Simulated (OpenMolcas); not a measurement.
Excited-state calculation, with input and output: C7H14 (part 2 of 2)

Continued. System: C7H14 (1-heptene). Method: CASSCF/6-31G (OpenMolcas 26.06). The geometry comes from this level: GFN2-xTB.

Geometry of the input (Å):
```
C  -3.2124  0.5200  -0.4011
C  -1.9545  0.2211  -0.6636
C  -1.2873  -1.0533  -0.2514
C  -0.3896  -0.8675  0.9810
C  0.7028  0.1897  0.8182
C  1.7073  -0.1304  -0.2864
C  2.8259  0.9032  -0.3400
H  -3.8579  -0.1624  0.1273
H  -3.6554  1.4534  -0.7056
H  -1.3334  0.9258  -1.2001
H  -0.6890  -1.4362  -1.0806
H  -2.0470  -1.8004  -0.0100
H  0.0744  -1.8281  1.2191
H  -1.0212  -0.5842  1.8266
H  1.2414  0.2715  1.7664
H  0.2429  1.1601  0.6217
H  1.2013  -0.1532  -1.2530
H  2.1346  -1.1203  -0.1098
H  3.3645  0.9344  0.6047
H  2.4194  1.8938  -0.5330
H  3.5334  0.6631  -1.1305
```

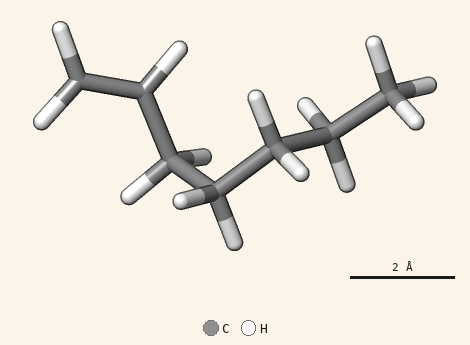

**Figure 1.** The structure as given in the input (stick view, seen on its broad side).

## The program's output, continued
```
          iter iter root      energy       change     param      element    value   shift minimum  type update hh:mm:ss
 Nr of preliminary CI iterations:   4
        1   1   55    0  -272.86283120    0.00E+00   2.07E-01*  14  34 1  1.20E-02*  0.23   0.00    SX    NO    0:00:01
        2   4   29    0  -272.87423022   -1.14E-02*  1.57E-01*  30  35 1 -4.49E-03*  0.23   0.00    SX    NO    0:00:00
        3   5   30    0  -272.88034641   -6.12E-03* -1.28E-01*  21  28 1 -3.18E-03*  0.24   0.00    SX    NO    0:00:00
        4   5   38    0  -272.88486064   -4.51E-03* -1.18E-01*  15  33 1 -2.74E-03*  0.24   0.00    SX    NO    0:00:00
        5   6   34    0  -272.88898714   -4.13E-03* -1.72E-01*  15  33 1 -2.18E-03*  0.23   2.50    QN   YES    0:00:00
        6   5   46    0  -272.89378751   -4.80E-03*  5.36E-02   28  53 1  3.46E-03*  0.21   1.55    SX   YES    0:00:00
        7   4   48    0  -272.89654605   -2.76E-03*  1.34E-01*  33  73 1  2.38E-03*  0.21   2.50    QN   YES    0:00:00
        8   6   27    0  -272.90250853   -5.96E-03*  7.19E-02   21  33 1 -2.88E-03*  0.21   1.66    QN   YES    0:00:00
        9   5   37    0  -272.90409867   -1.59E-03* -2.96E-02   28  53 1 -6.66E-03*  0.21   1.32    QN   YES    0:00:00
       10   5   26    0  -272.90379673    3.02E-04*  3.81E-02   28  53 1 -7.80E-03*  0.21  -0.50    SX   YES    0:00:00
       11   6   73    0  -272.90662490   -2.83E-03*  1.23E-01*  28  53 1 -4.10E-03*  0.21   2.50    QN   YES    0:00:01
       12   6   49    0  -272.91233229   -5.71E-03*  1.26E-01*  32  73 1  2.26E-03*  0.21   2.20    QN   YES    0:00:00
       13   5   38    0  -272.91674904   -4.42E-03*  8.27E-02   28  53 1  4.88E-03*  0.20   1.74    QN   YES    0:00:00
       14   5   30    0  -272.91937851   -2.63E-03*  7.43E-02   28  53 1  7.48E-03*  0.20   2.03    QN   YES    0:00:00
       15   5   42    0  -272.92197110   -2.59E-03*  7.97E-02   28  53 1  9.41E-03*  0.19   2.29    QN   YES    0:00:00
       16   5  101    0  -272.92489009   -2.92E-03* -5.44E-02   28  53 1  1.11E-02*  0.19   1.60    QN   YES    0:00:01
       17   5   31    0  -272.92724740   -2.36E-03*  5.01E-02   28  53 1  1.03E-02*  0.19   1.61    QN   YES    0:00:00
       18   5   96    0  -272.93035718   -3.11E-03* -6.18E-02   28  53 1  7.12E-03*  0.19   2.00    QN   YES    0:00:01
       19   5   37    0  -272.93451184   -4.15E-03*  5.57E-02   28  53 1  2.95E-03*  0.18   1.80    QN   YES    0:00:00
       20   4   31    0  -272.93765352   -3.14E-03*  4.01E-02   27  39 1  2.38E-03*  0.19   1.58    QN   YES    0:00:00
       21   4   25    0  -272.93915209   -1.50E-03* -4.51E-02   29  53 1  1.86E-03*  0.18   1.57    QN   YES    0:00:00
       22   5   25    0  -272.94011566   -9.64E-04*  7.05E-02   28  53 1 -2.50E-03*  0.18   2.13    QN   YES    0:00:00
       23   6   20    0  -272.94143536   -1.32E-03*  6.96E-02   28  53 1 -2.47E-03*  0.17   1.50    QN   YES    0:00:00
       24   6   21    0  -272.94238984   -9.54E-04* -2.77E-02   29  53 1 -2.36E-03*  0.16   1.07    QN   YES    0:00:00
       25   5   21    0  -272.94354421   -1.15E-03*  5.03E-02   29  53 1 -2.44E-03*  0.15   2.50    QN   YES    0:00:00
       26   5   24    0  -272.94534512   -1.80E-03* -2.94E-02   28  53 1  2.52E-03*  0.14   1.46    QN   YES    0:00:00
       27   4   22    0  -272.94597628   -6.31E-04* -2.33E-02   28  53 1  3.45E-03*  0.14   1.62    QN   YES    0:00:00
       28   5   20    0  -272.94640370   -4.27E-04* -1.68E-02   28  53 1  3.24E-03*  0.13   1.68    QN   YES    0:00:00
       29   6   20    0  -272.94672680   -3.23E-04*  1.69E-02   28  53 1  2.00E-03*  0.13   1.20    QN   YES    0:00:00
       30   6   19    0  -272.94687407   -1.47E-04*  7.71E-03   28  53 1  1.05E-03*  0.13   1.09    QN   YES    0:00:00
       31   5   18    0  -272.94693624   -6.22E-05*  4.93E-03   20  50 1 -4.40E-04*  0.13   1.41    QN   YES    0:00:00
       32   6   18    0  -272.94696683   -3.06E-05* -4.92E-03   23  33 1  2.51E-04*  0.14   1.53    QN   YES    0:00:00
       33   6   16    0  -272.94698705   -2.02E-05*  4.42E-03   29  53 1 -2.89E-04*  0.14   1.47    QN   YES    0:00:00
       34   6   15    0  -272.94699820   -1.11E-05* -3.56E-03   29  53 1 -2.15E-04*  0.15   1.41    QN   YES    0:00:00
       35   7   16    0  -272.94700486   -6.67E-06*  3.26E-03   29  73 1 -1.66E-04*  0.15   1.33    QN   YES    0:00:00
       36   7   15    0  -272.94701021   -5.35E-06*  5.33E-03   29  73 1 -1.44E-04*  0.16   1.56    QN   YES    0:00:00
       37   8   16    0  -272.94701717   -6.96E-06*  8.56E-03   23  33 1 -1.87E-04*  0.16   1.48    QN   YES    0:00:00
       38   8   17    0  -272.94702721   -1.00E-05*  9.37E-03   28  53 1 -2.92E-04*  0.17   1.33    QN   YES    0:00:00
       39   8   17    0  -272.94703836   -1.12E-05*  6.31E-03   28  53 1 -3.46E-04*  0.18   1.27    QN   YES    0:00:00
       40   8   17    0  -272.94705005   -1.17E-05*  5.02E-03   28  53 1 -2.72E-04*  0.19   1.35    QN   YES    0:00:00
       41   7   15    0  -272.94705929   -9.24E-06*  2.65E-03   29  60 1 -1.05E-04*  0.19   1.24    QN   YES    0:00:00
       42   7   14    0  -272.94706267   -3.38E-06* -2.30E-03   30  34 1  7.94E-05   0.19   1.42    QN   YES    0:00:00
       43   7   15    0  -272.94706474   -2.08E-06*  2.09E-03   30  34 1  6.22E-05   0.20   1.42    QN   YES    0:00:00
       44   7   13    0  -272.94706583   -1.09E-06*  2.32E-03   30  34 1  4.52E-05   0.20   1.53    QN   YES    0:00:00
       45   7   13    0  -272.94706640   -5.69E-07*  1.57E-03   28  53 1  3.22E-05   0.20   1.31    QN   YES    0:00:00
       46   7   13    0  -272.94706663   -2.24E-07* -5.26E-04   20  64 1  3.03E-05   0.20   0.90    QN   YES    0:00:00
       47   6   12    0  -272.94706674   -1.17E-07*  4.04E-04   20  64 1 -3.23E-05   0.20   1.28    QN   YES    0:00:00
       48   5   11    0  -272.94706680   -5.49E-08* -2.84E-04   15  26 1 -9.69E-06   0.20   1.61    QN   YES    0:00:00
       49   5   10    0  -272.94706683   -2.66E-08*  3.09E-04   29  60 1 -6.97E-06   0.20   1.34    QN   YES    0:00:00
       50   3   10    0  -272.94706684   -1.24E-08* -1.84E-04   28  53 1  5.78E-06   0.20   2.50    QN   YES    0:00:00
       51   4   10    0  -272.94706684   -4.75E-09   1.63E-04   28  53 1  4.80E-06   0.20   1.19    QN   YES    0:00:00
      Convergence after 51 iterations
       52   4   10    0  -272.94706685   -2.63E-09   1.63E-04   29  53 1  2.75E-06   0.20   1.19    QN   YES    0:00:00

      ************************************************************************************************************************
                                                      Wave function printout:
                       occupation of active orbitals, and spin coupling of open shells (u,d: Spin up or down)
      ************************************************************************************************************************

      Note: transformation to natural orbitals
      has been made, which may change the order of the CSFs.

      printout of CI-coefficients larger than  0.05 for root  1
      energy=    -273.187213
      conf/sym  1111111111     Coeff  Weight
             1  2222200000   0.95950 0.92064
             2  2222ud0000   0.07304 0.00534
            27  2222020000  -0.12283 0.01509
            28  22220ud000   0.10258 0.01052
            87  u222d20000  -0.05886 0.00346
            88  u222dud000   0.06758 0.00457

      printout of CI-coefficients larger than  0.05 for root  2
      energy=    -272.832968
      conf/sym  1111111111     Coeff  Weight
             3  2222u0d000  -0.45100 0.20340
            22  u2222d0000  -0.80811 0.65304
            23  u22220d000   0.22860 0.05226
            27  2222020000   0.05745 0.00330
            42  222ud20000  -0.11032 0.01217
            43  222udud000   0.12102 0.01464
           147  u22d220000  -0.06698 0.00449

      printout of CI-coefficients larger than  0.05 for root  3
      energy=    -272.821019
      conf/sym  1111111111     Coeff  Weight
             1  2222200000   0.05647 0.00319
             2  2222ud0000  -0.81295 0.66089
             3  2222u0d000  -0.35490 0.12596
            22  u2222d0000   0.12936 0.01673
            23  u22220d000  -0.35477 0.12586
            29  2222002000  -0.07199 0.00518
            42  222ud20000   0.07919 0.00627
            44  222ud02000   0.05002 0.00250
            87  u222d20000   0.05460 0.00298

      Natural orbitals and occupation numbers for root  1
      sym 1:   1.977804   1.979447   1.982243   1.999140   1.911788   0.089312   0.000908   0.018362   0.021691   0.019304

      Natural orbitals and occupation numbers for root  2
      sym 1:   1.239942   1.975297   1.980385   1.953387   1.741568   0.830882   0.225622   0.019881   0.021037   0.011998

      Natural orbitals and occupation numbers for root  3
      sym 1:   1.832044   1.975335   1.980048   1.982864   1.179531   0.810498   0.186388   0.017718   0.022136   0.013437

      ************************************************************************************************************************
      *                                                    Final results                                                     *
      ************************************************************************************************************************

++    Final optimization conditions:
      ------------------------------

      Average CI energy                            -272.94706684
      RASSCF energy for state  3                   -272.82101922
      Super-CI energy                                -0.00000000
      RASSCF energy change                            0.00000000
      Max change in MO coefficients               3.946E-04
      Max non-diagonal density matrix element     1.631E-04
      Maximum BLB matrix element                  2.745E-06
      (orbital pair  29,  53 in symmetry   1)
      Norm of electronic gradient            7.146E-02
--

      Final state energy(ies):
      ------------------------

::    RASSCF root number  1 Total energy:   -273.18721321
::    RASSCF root number  2 Total energy:   -272.83296810
::    RASSCF root number  3 Total energy:   -272.82101922
      Von Neumann Entropy (Root   1) =  0.50911

      Mulliken population analysis for root number:  1
      -----------------------------------------------

++    Molecular charges:
      ------------------

      Mulliken charges per centre
      ---------------------------

                C1      C2      C3      C4      C5      C6      C7      H8      H9      H10     H11     H12
      Total    6.4063  6.0574  6.3882  6.3190  6.2904  6.2934  6.4416  0.8297  0.8209  0.8658  0.8176  0.8323

      N-E     -0.4063 -0.0574 -0.3882 -0.3190 -0.2904 -0.2934 -0.4416  0.1703  0.1791  0.1342  0.1824  0.1677

                H13     H14     H15     H16     H17     H18     H19     H20     H21
      Total    0.8477  0.8446  0.8529  0.8335  0.8406  0.8592  0.8562  0.8497  0.8530

      N-E      0.1523  0.1554  0.1471  0.1665  0.1594  0.1408  0.1438  0.1503  0.1470

      Total electronic charge=   56.000000

      Total            charge=   -0.000000
--

      Expectation values of various properties for root number:  1
      -----------------------------------------------------------

++    Molecular properties:
      ---------------------

      Charge (e):
                      =   -0.0000
      Dipole Moment (debye):
      Origin of the operator (angstrom)=   -0.1801   -0.0243   -0.0160
                   X=  3.1546E-01               Y=  2.2385E-02               Z= -9.2655E-02           Total=  3.2954E-01
      Quadrupole Moment (debye*angstrom):
      Origin of the operator (angstrom)=   -0.1801   -0.0243   -0.0160
                  XX= -4.7504E+01              XY= -5.4256E-01              XZ= -7.8618E-01              YY= -4.6525E+01
                  YZ= -8.4248E-01              ZZ= -4.7878E+01
      In traceless form (debye*angstrom)
                  XX= -3.0222E-01              XY= -8.1383E-01              XZ= -1.1793E+00              YY=  1.1658E+00
                  YZ= -1.2637E+00              ZZ= -8.6362E-01
--

      Von Neumann Entropy (Root   2) =  1.72759

      Mulliken population analysis for root number:  2
      -----------------------------------------------

++    Molecular charges:
      ------------------

      Mulliken charges per centre
      ---------------------------

                C1      C2      C3      C4      C5      C6      C7      H8      H9      H10     H11     H12
      Total    6.5218  6.0765  6.3152  6.2919  6.2876  6.2927  6.4420  0.7583  0.7688  0.9162  0.8287  0.8256

      N-E     -0.5218 -0.0765 -0.3152 -0.2919 -0.2876 -0.2927 -0.4420  0.2417  0.2312  0.0838  0.1713  0.1744

                H13     H14     H15     H16     H17     H18     H19     H20     H21
      Total    0.8455  0.8446  0.8545  0.8534  0.8550  0.8611  0.8562  0.8513  0.8531

      N-E      0.1545  0.1554  0.1455  0.1466  0.1450  0.1389  0.1438  0.1487  0.1469

      Total electronic charge=   56.000000

      Total            charge=   -0.000000
--

      Expectation values of various properties for root number:  2
      -----------------------------------------------------------

++    Molecular properties:
      ---------------------

      Charge (e):
                      =   -0.0000
      Dipole Moment (debye):
      Origin of the operator (angstrom)=   -0.1801   -0.0243   -0.0160
                   X= -3.9449E-01               Y= -8.2204E-01               Z=  4.9153E-01           Total=  1.0358E+00
      Quadrupole Moment (debye*angstrom):
      Origin of the operator (angstrom)=   -0.1801   -0.0243   -0.0160
                  XX= -4.6386E+01              XY=  1.3882E-02              XZ= -1.2800E+00              YY= -4.6438E+01
                  YZ= -1.2254E+00              ZZ= -4.9557E+01
      In traceless form (debye*angstrom)
                  XX=  1.6116E+00              XY=  2.0823E-02              XZ= -1.9199E+00              YY=  1.5339E+00
                  YZ= -1.8381E+00              ZZ= -3.1455E+00
--

      Von Neumann Entropy (Root   3) =  1.63746

      Mulliken population analysis for root number:  3
      -----------------------------------------------

++    Molecular charges:
      ------------------

      Mulliken charges per centre
      ---------------------------

                C1      C2      C3      C4      C5      C6      C7      H8      H9      H10     H11     H12
      Total    6.3234  5.8398  6.3347  6.2554  6.2865  6.2914  6.4429  0.8071  0.8622  1.1364  0.8477  0.8341

      N-E     -0.3234  0.1602 -0.3347 -0.2554 -0.2865 -0.2914 -0.4429  0.1929  0.1378 -0.1364  0.1523  0.1659

                H13     H14     H15     H16     H17     H18     H19     H20     H21
      Total    0.8443  0.8453  0.8577  0.8834  0.8799  0.8643  0.8563  0.8540  0.8533

      N-E      0.1557  0.1547  0.1423  0.1166  0.1201  0.1357  0.1437  0.1460  0.1467

      Total electronic charge=   56.000000

      Total            charge=   -0.000000
--

      Expectation values of various properties for root number:  3
      -----------------------------------------------------------

++    Molecular properties:
      ---------------------

      Charge (e):
                      =   -0.0000
      Dipole Moment (debye):
      Origin of the operator (angstrom)=   -0.1801   -0.0243   -0.0160
                   X= -2.0255E+00               Y= -1.9975E+00               Z=  1.4196E+00           Total=  3.1793E+00
      Quadrupole Moment (debye*angstrom):
      Origin of the operator (angstrom)=   -0.1801   -0.0243   -0.0160
                  XX= -4.4497E+01              XY=  1.1800E+00              XZ= -5.9877E-01              YY= -4.9833E+01
                  YZ=  1.1878E+00              ZZ= -5.0584E+01
      In traceless form (debye*angstrom)
                  XX=  5.7116E+00              XY=  1.7700E+00              XZ= -8.9816E-01              YY= -2.2930E+00
                  YZ=  1.7818E+00              ZZ= -3.4186E+00
--

      Average orbitals are written to the RASORB file
      Natural orbitals for root   1 are written to the RASORB.1 file
      Natural orbitals for root   2 are written to the RASORB.2 file
      Natural orbitals for root   3 are written to the RASORB.3 file
      Spin density orbitals for root   1 are written to the SPDORB.1 file
      Spin density orbitals for root   2 are written to the SPDORB.2 file
      Spin density orbitals for root   3 are written to the SPDORB.3 file

--- Stop Module: rasscf /rc=_RC_ALL_IS_WELL_ ---
           step2.SpdOrb.1 step2.SpdOrb.2 step2.SpdOrb.3 xmldump
--- Module rasscf spent 43 seconds ---

.##################.
.# Happy landing! #.
.##################.

    Timing: Wall=44.39 User=43.01 System=1.37
```

## Summary

| quantity | value |
| --- | --- |
| outcome | converged |
| total energy | −273.187213 hartree |
| CASSCF energy | −273.187213 hartree |
| basis functions | 91 |
| hardware | 1 thread of Arm Neoverse V1, 24 GiB of memory available, shared host |
| wall time | 45 s |
| peak memory | 0.084 GiB |

## Notes

Also noted for this run: an active orbital turned away from the chosen space.
